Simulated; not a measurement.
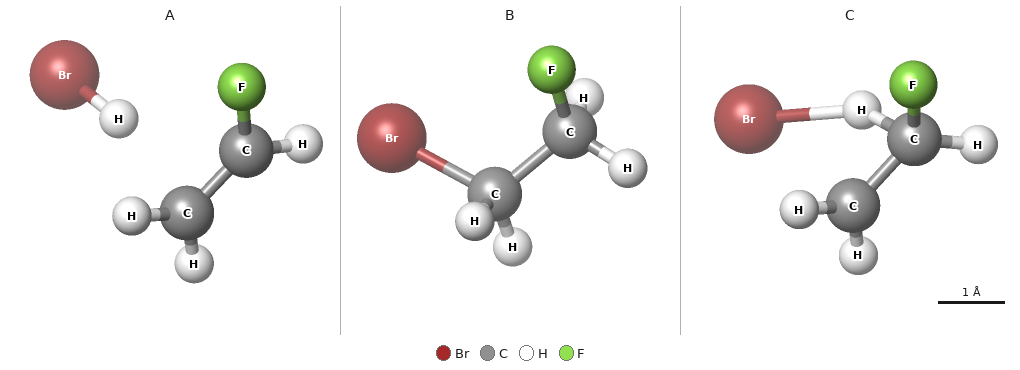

Three geometries of C2H4BrF: a saddle point and the two minima that it joins, in shuffled order. Style: ball-and-stick. Shown at a tilt. Sticks join atoms that are closer than about 1.2 times the sum of their covalent radii (a little more with hydrogen).

Stationary points at PBE0-D4/def2-TZVP, single-point energies with CCSD(T)/CBS, SPW92 (LDA), PBE-D4 (def2-TZVPP where no basis is named). The energies are electronic, without zero-point or thermal terms, and both ends are the minima reached downhill from the saddle, with any fragments still in contact. CCSD(T)/CBS stands for a frozen-core estimate: MP2 correlation extrapolated from def2-TZVPP and def2-QZVPP, CCSD(T) minus MP2 from the smaller set.

> Identify the saddle point and describe the reaction.

Frame C is the saddle point. Counted by bonded pieces, B holds C₂H₄BrF and A holds C₂H₃F + HBr. From B over the saddle to A, a bond forms: Br–H (3.00 → 1.95 → 1.43 Å). Bonds break: Br–C (1.94 → 2.69 → 3.73 Å), C–H (1.09 → 1.28 → 2.55 Å). The saddle has one imaginary mode, 1610i cm⁻¹. With CCSD(T)/CBS the barrier is 2.87 eV from B and 2.10 eV from A, and A lies 0.77 eV above B.

```tsv
level	barrier from B (eV)	barrier from A (eV)	A less B (eV)
CCSD(T)/CBS	2.87	2.10	0.77
SPW92 (LDA)	2.33	1.46	0.87
PBE-D4	2.37	1.66	0.71
```

Against CCSD(T)/CBS, PBE-D4 comes closest on the barrier from B (−0.50 eV) and SPW92 (LDA) misses most (−0.54 eV).

Cost: 9 of the runs behind this (inputs of 8 atoms) took 0.8 to 75 s of wall time each (median 1.4 s), on 4 threads of Arm Neoverse V1. For example: PBE-D4/def2-TZVPP (3 runs), 1.2 to 1.4 s each; PBE0-D4/def2-TZVP vibrational analysis (3 runs), 68 to 75 s each. Launch command: `dft run in.yaml --threads 4 --pin off --events-out ev --progress --plain --max-ram 9574MiB`. Each time covers all that its run computed. The hosts were shared, and the program was a development build.
